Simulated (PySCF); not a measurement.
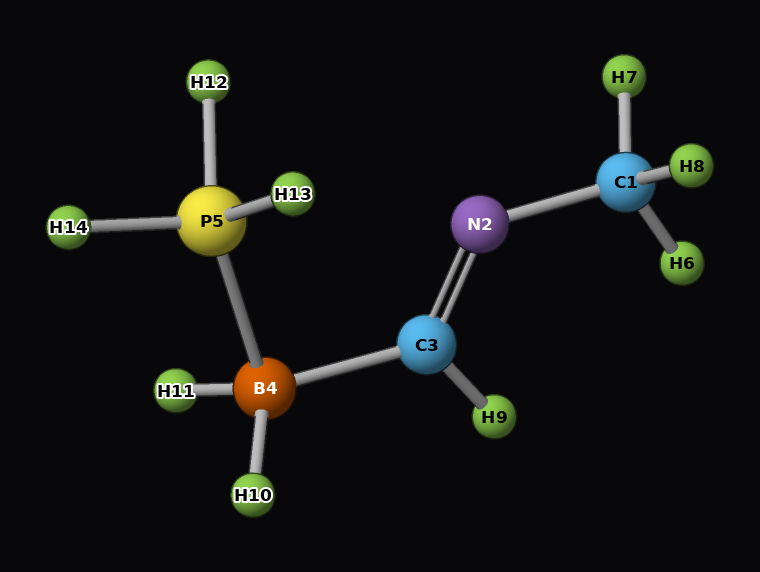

The questions are on isotropic NMR shieldings of the C atoms. Computed geometry: PBE0-D3(BJ)/def2-SVP optimisation. No frequency run is at hand to confirm it as a minimum. Level of theory: GIAO OPBE/pcSseg-1 NMR shielding, non-relativistic, gas phase (PySCF 2.14.0).

Give the isotropic NMR shieldings of the C atoms atom by atom.

| atom | σ (ppm) |
| --- | --- |
| C1 | 132.8 |
| C3 | −2.0 |

The OPBE/pcSseg-1 NMR shielding run behind this (14 atoms in its input) needed 18 s of wall time on one thread (processor not recorded).
